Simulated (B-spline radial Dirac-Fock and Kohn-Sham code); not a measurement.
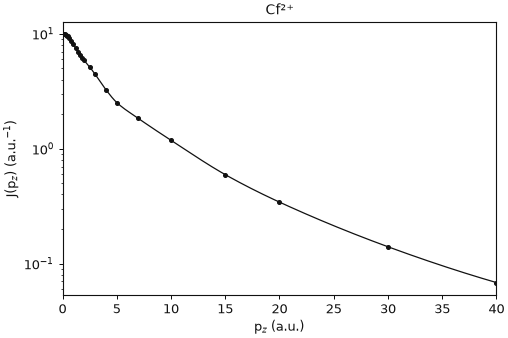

Figure. The total Compton profile J(pz). The figure is for californium in charge state +2 (Cf²⁺) ([Rn] 5f10). Level of theory: the impulse approximation on the Dirac–Fock momentum density (average of configuration); calculated with a B-spline radial atomic code.

J(0) = 9.92 a.u.⁻¹; the profile falls to half at pz ≈ 2.6 a.u. and is 5.87 at 2 a.u. and 3.26 at 4 a.u. Its area over all pz is the number of electrons, 96.
